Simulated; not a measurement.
# What Te does to the states of an Al surface

Te on a (111) slab of Al, 4 metal layers, one Te atom per 2 × 2 cell, in a hollow between three metal atoms. Calculated with the PBE functional (a plane-wave cutoff of 420 eV and 12 × 12 × 1 k-points). Curves are smoothed (Gaussian, σ = 0.15 eV).

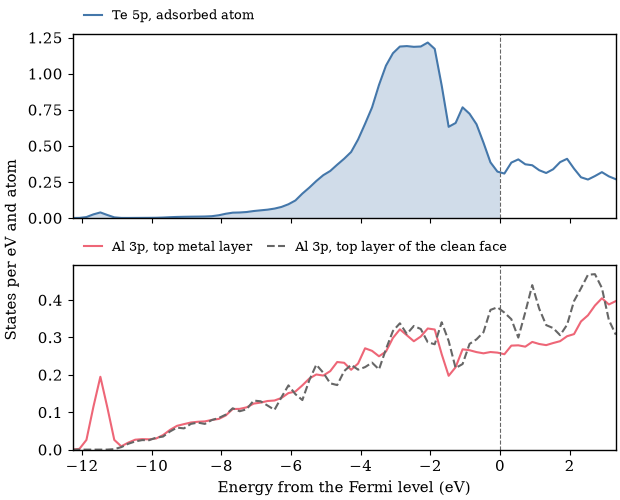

The filled Te 5p states hold 4.2 electrons and peak at −2.1 eV. The work function is 4.32 eV, against 4.02 eV for the clean face.

Spin–orbit coupling is left out; with Te it would split and shift some states.

What the underlying runs cost (PBE, cutoff 420 eV), all on 4 threads of Arm Neoverse V2, shared host:

| run | formula | atoms | k-mesh | wall time |
| --- | --- | --- | --- | --- |
| relaxation of atoms and DOS | Al | 4 | 18×18×1 | 5.2 s |
| SCF, states at listed k-points and DOS | Al16Te | 17 | 12×12×1 | 2.1 min |
